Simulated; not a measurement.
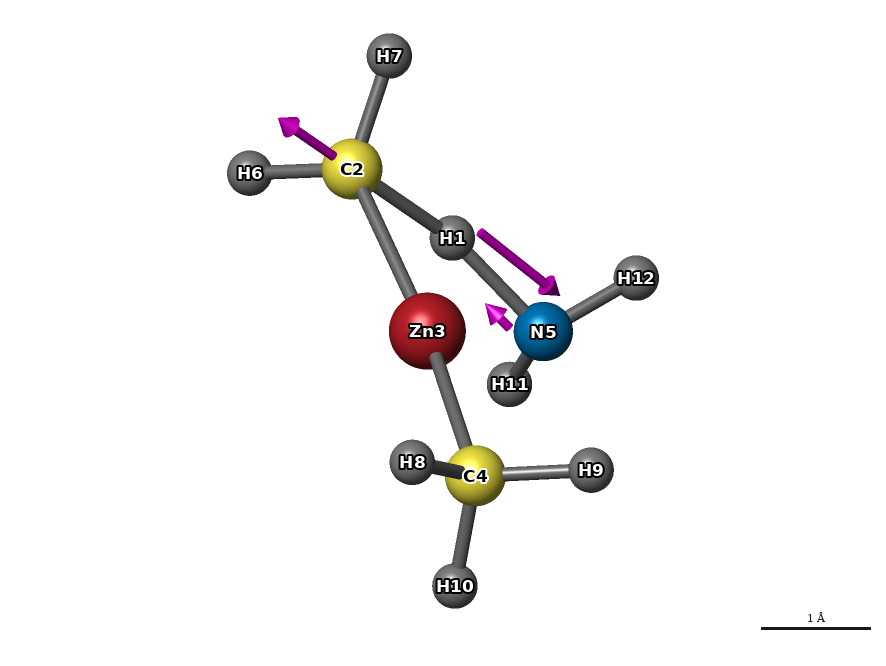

Arrows show the forces on the atoms, 0.6 Å of arrow for 1 eV/Å; forces under a tenth of the largest aren't drawn. State: neutral, doublet. Level of theory: PBE0-D4/def2-SVP.

Question: On which atom is the force largest, and how large is it?

Answer: On H1: 1.78 eV/Å.

Question: Which bond do the forces act along most?

Answer: H1–C2, now 1.367 Å: the forces push its atoms apart, so a first step downhill lengthens it.

List the force components in the frame of the picture (x right, y up, z towards the viewer), in eV/Å.

```
atom     Fx     Fy     Fz
  H1   1.24  −0.98  −0.82
  C2  −0.86   0.59   0.71
 Zn3   0.00   0.00   0.00
  C4   0.01  −0.01   0.01
  N5  −0.38   0.39   0.11
  H6   0.00   0.00   0.00
  H7   0.00   0.00   0.00
  H8   0.00   0.00   0.00
  H9  −0.01   0.00   0.00
 H10   0.00   0.01   0.00
 H11   0.00   0.00   0.00
 H12   0.00   0.00   0.00
```

Timing: the PBE0-D4/def2-SVP run behind this (12 atoms in its input) took 1.8 min of wall time on 4 threads of AMD EPYC 7R13. Launch command: `dft run in.yaml --threads 4 --pin off --events-out ev --progress --plain --max-ram 66560MiB --backend cpu`. The host was shared, and the program was a development build.
